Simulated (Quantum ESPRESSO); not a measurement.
# Carriers in BeH2 (invented, CdI2 type)

Wanted: the gap, valleys, effective masses and constant-relaxation-time transport of BeH2 (invented, CdI2 type).

Program: Quantum ESPRESSO 7.5. Level of theory: DFT PBEsol, scalar-relativistic, plane waves, PseudoDojo norm-conserving pseudopotentials. Results are calculated unless marked as measured.

## Step 1: The structure

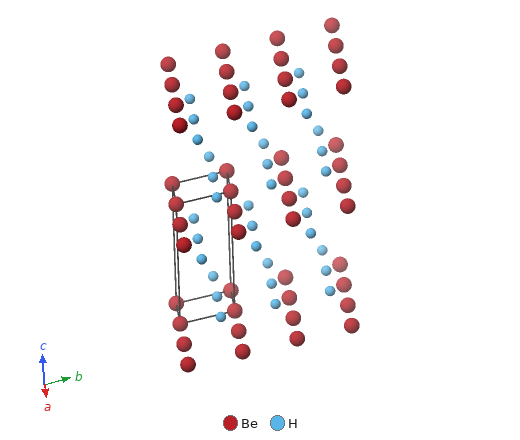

Start, viewed slightly off an axis; beryllium red, hydrogen blue. 3×3×2 cells are drawn. Some periodic images of atoms are drawn too.

## Step 2: A first look on a coarse mesh

A cheap first run: it tells metal from semiconductor and sets the mesh and the occupations of what follows.

probe.in reads:

```
 &control
    calculation='scf',
    prefix='x',
    outdir='./tmp',
    pseudo_dir='./pseudo',
    tprnfor=.true.,
    tstress=.true.,
    verbosity='high',
 /
 &system
    ibrav=0,
    nat=3,
    ntyp=2,
    ecutwfc=88.0,
    occupations='smearing',
    smearing='gaussian',
    degauss=0.01,
 /
 &electrons
    conv_thr=1.0d-07,
    mixing_beta=0.7,
    electron_maxstep=100,
 /
ATOMIC_SPECIES
 Be      9.0122  Be.upf
 H       1.0080  H.upf
CELL_PARAMETERS angstrom
     2.616298953    0.000000000    0.000000000
    -1.308149476    2.265781357    0.000000000
     0.000000000    0.000000000    5.036200000
ATOMIC_POSITIONS crystal
 Be     0.000000000   0.000000000   0.000000000
 H      0.333333333   0.666666667   0.212084000
 H      0.666666667   0.333333333   0.787916000
K_POINTS automatic
 9 9 4 0 0 0
```

Command:

```
OMP_NUM_THREADS=1 mpirun -n 4 pw.x -nk 4 -in probe.in > probe.out
```

The log of the run:

```text
Program PWSCF v.7.5

     This program is part of the open-source Quantum ESPRESSO suite
     for quantum simulation of materials; please cite
         "P. Giannozzi et al., J. Phys.:Condens. Matter 21 395502 (2009);
         "P. Giannozzi et al., J. Phys.:Condens. Matter 29 465901 (2017);
         "P. Giannozzi et al., J. Chem. Phys. 152 154105 (2020);
     in publications or presentations arising from this work. More details at

     Message from routine setup:
     using ibrav=0 with symmetry is DISCOURAGED, use correct ibrav instead

     G-vector sticks info
     --------------------
     sticks:   dense  smooth     PW     G-vecs:    dense   smooth      PW
     Sum         595     595    187                22431    22431    3685

     Using Slab Decomposition

     bravais-lattice index     =            0
     lattice parameter (alat)  =       4.9441  a.u.
     unit-cell volume          =     201.4675 (a.u.)^3
     number of atoms/cell      =            3
     number of atomic types    =            2
     number of electrons       =         6.00
     number of Kohn-Sham states=            7
     kinetic-energy cutoff     =      88.0000  Ry
     charge density cutoff     =     352.0000  Ry
     scf convergence threshold =      1.0E-07
     mixing beta               =       0.7000
     number of iterations used =            8  plain     mixing
     Exchange-correlation= PBESOL
                           (   1   4  10   8   0   0   0)

     celldm(1)=   4.944088  celldm(2)=   0.000000  celldm(3)=   0.000000
     celldm(4)=   0.000000  celldm(5)=   0.000000  celldm(6)=   0.000000

     crystal axes: (cart. coord. in units of alat)
               a(1) = (   1.000000   0.000000   0.000000 )
               a(2) = (  -0.500000   0.866025   0.000000 )
               a(3) = (   0.000000   0.000000   1.924933 )

     reciprocal axes: (cart. coord. in units 2 pi/alat)
               b(1) = (  1.000000  0.577350 -0.000000 )
               b(2) = (  0.000000  1.154701  0.000000 )
               b(3) = (  0.000000 -0.000000  0.519499 )

     PseudoPot. # 1 for Be read from file:
     ./pseudo/Be.upf
     Pseudo is Norm-conserving, Zval =  4.0
     Using radial grid of 1358 points,  4 beta functions with:
                l(1) =   0
                l(2) =   0
                l(3) =   1
                l(4) =   1

     PseudoPot. # 2 for H  read from file:
     ./pseudo/H.upf
     Pseudo is Norm-conserving, Zval =  1.0
     Using radial grid of 1180 points,  3 beta functions with:
                l(1) =   0
                l(2) =   0
                l(3) =   1

     atomic species   valence    mass     pseudopotential
     Be                4.00     9.01220     Be( 1.00)
     H                 1.00     1.00800     H ( 1.00)

     12 Sym. Ops., with inversion, found

                                    s                        frac. trans.

      isym =  1     identity

 cryst.   s( 1) = (     1          0          0      )
                  (     0          1          0      )
                  (     0          0          1      )

 cart.    s( 1) = (  1.0000000  0.0000000  0.0000000 )
                  (  0.0000000  1.0000000  0.0000000 )
                  (  0.0000000  0.0000000  1.0000000 )

      isym =  2     180 deg rotation - cart. axis [1,0,0]

 cryst.   s( 2) = (     1          0          0      )
                  (    -1         -1          0      )
                  (     0          0         -1      )

 cart.    s( 2) = (  1.0000000 -0.0000000  0.0000000 )
                  (  0.0000000 -1.0000000  0.0000000 )
                  (  0.0000000  0.0000000 -1.0000000 )

      isym =  3     120 deg rotation - cryst. axis [0,0,1]

 cryst.   s( 3) = (     0          1          0      )
                  (    -1         -1          0      )
                  (     0          0          1      )

 cart.    s( 3) = ( -0.5000000 -0.8660254  0.0000000 )
                  (  0.8660254 -0.5000000  0.0000000 )
                  (  0.0000000  0.0000000  1.0000000 )

      isym =  4     120 deg rotation - cryst. axis [0,0,-1]

 cryst.   s( 4) = (    -1         -1          0      )
                  (     1          0          0      )
                  (     0          0          1      )

 cart.    s( 4) = ( -0.5000000  0.8660254  0.0000000 )
                  ( -0.8660254 -0.5000000  0.0000000 )
                  (  0.0000000  0.0000000  1.0000000 )

      isym =  5     180 deg rotation - cryst. axis [0,1,0]

 cryst.   s( 5) = (    -1         -1          0      )
[...]
cart.    s( 5) = ( -0.5000000 -0.8660254  0.0000000 )
[...]
isym =  6     180 deg rotation - cryst. axis [1,1,0]

 cryst.   s( 6) = (     0          1          0      )
[...]
cart.    s( 6) = ( -0.5000000  0.8660254  0.0000000 )
[...]
isym =  7     inversion

 cryst.   s( 7) = (    -1          0          0      )
[...]
cart.    s( 7) = ( -1.0000000 -0.0000000  0.0000000 )
[...]
isym =  8     inv. 180 deg rotation - cart. axis [1,0,0]

 cryst.   s( 8) = (    -1          0          0      )
[...]
cart.    s( 8) = ( -1.0000000  0.0000000  0.0000000 )
[...]
isym =  9     inv. 120 deg rotation - cryst. axis [0,0,1]

 cryst.   s( 9) = (     0         -1          0      )
[...]
cart.    s( 9) = (  0.5000000  0.8660254  0.0000000 )
[...]
isym = 10     inv. 120 deg rotation - cryst. axis [0,0,-1]

 cryst.   s(10) = (     1          1          0      )
[...]
cart.    s(10) = (  0.5000000 -0.8660254  0.0000000 )
[...]
isym = 11     inv. 180 deg rotation - cryst. axis [0,1,0]

 cryst.   s(11) = (     1          1          0      )
                  (     0         -1          0      )
                  (     0          0          1      )

 cart.    s(11) = (  0.5000000  0.8660254  0.0000000 )
                  (  0.8660254 -0.5000000  0.0000000 )
                  (  0.0000000  0.0000000  1.0000000 )

      isym = 12     inv. 180 deg rotation - cryst. axis [1,1,0]

 cryst.   s(12) = (     0         -1          0      )
                  (    -1          0          0      )
                  (     0          0          1      )

 cart.    s(12) = (  0.5000000 -0.8660254  0.0000000 )
                  ( -0.8660254 -0.5000000  0.0000000 )
                  (  0.0000000  0.0000000  1.0000000 )

   Cartesian axes

     site n.     atom                  positions (alat units)
[...]
k = 0.1111 0.3208-0.2597 (  2818 PWs)   bands (ev):

[...]
k = 0.1111 0.4491 0.0000 (  2805 PWs)   bands (ev):

[...]
k = 0.1111 0.4491 0.1299 (  2803 PWs)   bands (ev):

[...]
k = 0.1111 0.4491-0.2597 (  2798 PWs)   bands (ev):

[...]
k = 0.1111 0.5774 0.0000 (  2808 PWs)   bands (ev):

[...]
k = 0.1111 0.5774 0.1299 (  2802 PWs)   bands (ev):

[...]
k = 0.1111 0.5774-0.2597 (  2804 PWs)   bands (ev):

[...]
k = 0.2222 0.3849 0.0000 (  2813 PWs)   bands (ev):

[...]
k = 0.2222 0.3849 0.1299 (  2810 PWs)   bands (ev):

[...]
k = 0.2222 0.3849-0.2597 (  2824 PWs)   bands (ev):

[...]
k = 0.2222 0.5132 0.0000 (  2799 PWs)   bands (ev):

[...]
k = 0.2222 0.5132 0.1299 (  2804 PWs)   bands (ev):

[...]
k = 0.2222 0.5132-0.2597 (  2802 PWs)   bands (ev):

[...]
k = 0.3333 0.5774 0.0000 (  2814 PWs)   bands (ev):

[...]
k = 0.3333 0.5774 0.1299 (  2790 PWs)   bands (ev):

[...]
k = 0.3333 0.5774-0.2597 (  2778 PWs)   bands (ev):

[...]
occupation numbers
[...]
k = 0.0000 0.1283-0.1299 (  2817 PWs)   bands (ev):

[...]
occupation numbers
[...]
k = 0.0000 0.2566-0.1299 (  2815 PWs)   bands (ev):

[...]
occupation numbers
[...]
k = 0.0000 0.3849-0.1299 (  2807 PWs)   bands (ev):

[...]
occupation numbers
[...]
k = 0.0000 0.5132-0.1299 (  2801 PWs)   bands (ev):

  -100.0245  -4.4928  -1.3796   2.5067   4.6281   8.8947   8.9750

     occupation numbers
     1.0000   1.0000   1.0000   0.0000   0.0000   0.0000   0.0000

          k =-0.1111 0.3208-0.1299 (  2814 PWs)   bands (ev):

  -100.0252  -6.4840  -2.6451   5.0875   6.7224   8.0796  10.0307

     occupation numbers
     1.0000   1.0000   1.0000   0.0000   0.0000   0.0000   0.0000

          k =-0.1111 0.4491-0.1299 (  2803 PWs)   bands (ev):

  -100.0246  -4.9966  -1.4289   2.9185   6.0453   7.5567   8.5150

     occupation numbers
     1.0000   1.0000   1.0000   0.0000   0.0000   0.0000   0.0000

          k =-0.2222 0.5132-0.1299 (  2804 PWs)   bands (ev):

  -100.0243  -3.6434  -1.3065   3.3967   4.7691   5.9907   7.8142

     occupation numbers
     1.0000   1.0000   1.0000   0.0000   0.0000   0.0000   0.0000

     the Fermi energy is     0.7056 ev

!    total energy              =     -30.00674734 Ry
     estimated scf accuracy    <          5.3E-10 Ry
     smearing contrib. (-TS)   =      -0.00000000 Ry
     internal energy E=F+TS    =     -30.00674734 Ry

     The total energy is F=E-TS. E is the sum of the following terms:
     one-electron contribution =     -24.47003436 Ry
     hartree contribution      =       8.13536934 Ry
     xc contribution           =      -5.89390354 Ry
     ewald contribution        =      -7.77817879 Ry

     convergence has been achieved in   6 iterations

     Forces acting on atoms (cartesian axes, Ry/au):

     atom    1 type  1   force =     0.00000000    0.00000000    0.00000000
     atom    2 type  2   force =    -0.00000000   -0.00000000   -0.04747186
     atom    3 type  2   force =     0.00000000   -0.00000000    0.04747186
     The non-local contrib.  to forces
     atom    1 type  1   force =     0.00000000    0.00000000    0.00000000
     atom    2 type  2   force =     0.00000000   -0.00000000   -0.03140685
     atom    3 type  2   force =     0.00000000    0.00000000    0.03140685
     The ionic contribution  to forces
     atom    1 type  1   force =    -0.00000000    0.00000000   -0.00000000
     atom    2 type  2   force =     0.00000000   -0.00000000    1.14662385
     atom    3 type  2   force =    -0.00000000    0.00000000   -1.14662385
     The local contribution  to forces
     atom    1 type  1   force =    -0.00000000   -0.00000000    0.00000000
     atom    2 type  2   force =     0.00000000   -0.00000000   -1.16269000
     atom    3 type  2   force =    -0.00000000    0.00000000    1.16269000
     The core correction contribution to forces
     atom    1 type  1   force =     0.00000000    0.00000000    0.00000000
     atom    2 type  2   force =     0.00000000    0.00000000    0.00000000
     atom    3 type  2   force =     0.00000000    0.00000000    0.00000000
     The Hubbard contrib.    to forces
     atom    1 type  1   force =     0.00000000    0.00000000    0.00000000
     atom    2 type  2   force =     0.00000000    0.00000000    0.00000000
     atom    3 type  2   force =     0.00000000    0.00000000    0.00000000
     The SCF correction term to forces
     atom    1 type  1   force =    -0.00000000    0.00000000   -0.00000000
     atom    2 type  2   force =     0.00000000   -0.00000000    0.00000114
     atom    3 type  2   force =    -0.00000000    0.00000000   -0.00000114

     Total force =     0.067135     Total SCF correction =     0.000002

     Computing stress (Cartesian axis) and pressure

          total   stress  (Ry/bohr**3)                   (kbar)     P=     -166.73
  -0.00120725   0.00000000  -0.00000000         -177.59        0.00       -0.00
   0.00000000  -0.00120725  -0.00000000            0.00     -177.59       -0.00
   0.00000000   0.00000000  -0.00098576            0.00        0.00     -145.01

     kinetic stress (kbar)   9137.74     -0.00      0.00
                               -0.00   9137.74      0.00
                                0.00      0.00   9239.90

     local   stress (kbar)  -5447.13     -0.00     -0.00
                               -0.00  -5447.13      0.00
                               -0.00      0.00   6896.50

     nonloc. stress (kbar)  -6734.01      0.00      0.00
                                0.00  -6734.01      0.00
                                0.00      0.00  -6732.88

     hartree stress (kbar)   3675.44      0.00      0.00
                                0.00   3675.44      0.00
                                0.00      0.00  -1410.70

     exc-cor stress (kbar)  -1357.03      0.00     -0.00
                                0.00  -1357.03     -0.00
                               -0.00     -0.00  -1363.67

     corecor stress (kbar)      0.00      0.00      0.00
                                0.00      0.00      0.00
                                0.00      0.00      0.00

     ewald   stress (kbar)    547.40     -0.00      0.00
                               -0.00    547.40     -0.00
                                0.00     -0.00  -6774.17

     hubbard stress (kbar)      0.00      0.00      0.00
                                0.00      0.00      0.00
                                0.00      0.00      0.00

     DFT-D   stress (kbar)      0.00      0.00      0.00
[...]
XDM     stress (kbar)      0.00      0.00      0.00
[...]
dft-nl  stress (kbar)      0.00      0.00      0.00
                                0.00      0.00      0.00
                                0.00      0.00      0.00

     TS-vdW  stress (kbar)      0.00      0.00      0.00
                                0.00      0.00      0.00
                                0.00      0.00      0.00

     MDB     stress (kbar)      0.00      0.00      0.00
                                0.00      0.00      0.00
                                0.00      0.00      0.00

     3D-RISM stress (kbar)      0.00      0.00      0.00
                                0.00      0.00      0.00
                                0.00      0.00      0.00

     Writing all to output data dir ./tmp/x.save/ :
     XML data file, charge density, pseudopotentials, collected wavefunctions

   JOB DONE.
```

Wall time 2.7 s (4 MPI ranks of Arm Neoverse V2, shared host); peak memory 0.08 GiB; 10 s of CPU time.

A gap read on the k-mesh alone can miss the band edges.

Numbers from this step:

* free energy: -408.2626 eV
* energy per atom: -136.0875 eV
* volume per atom: 9.951 Å³
* pressure: -16.67 GPa
* gap on the ground-state mesh: 3.776 eV

Force by atom:

```csv
atom,x (eV/Å),y (eV/Å),z (eV/Å),size
Be1,0.00,0.00,0.00,0.00
H2,0.00,0.00,-1.22,1.22
H3,0.00,0.00,1.22,1.22
```

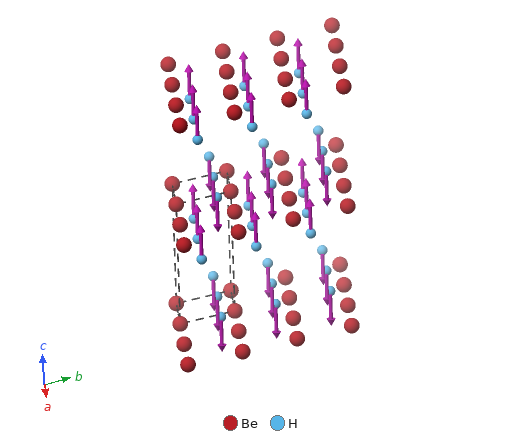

Force as arrows, the longest 1.22 eV/Å. 3×3×2 cells are drawn. Some periodic images of atoms are drawn too.

The cell starts stretched (-16.7 GPa), and the mesh shows a gap of 3.78 eV.

(Part 1 of 5 ends here.)

[Launcher and loader lines and one remark on files are left out of these logs.]

[Logs are printed without paths, hosts, clocks, repeated set-up lines and the standing remarks that a program may print on its own settings, such as how far it seeks lower states.]

[Hosts, paths, dates, database ids (printed as entryN), source tags and the programs' standing remarks are cut or masked in the printed files.]
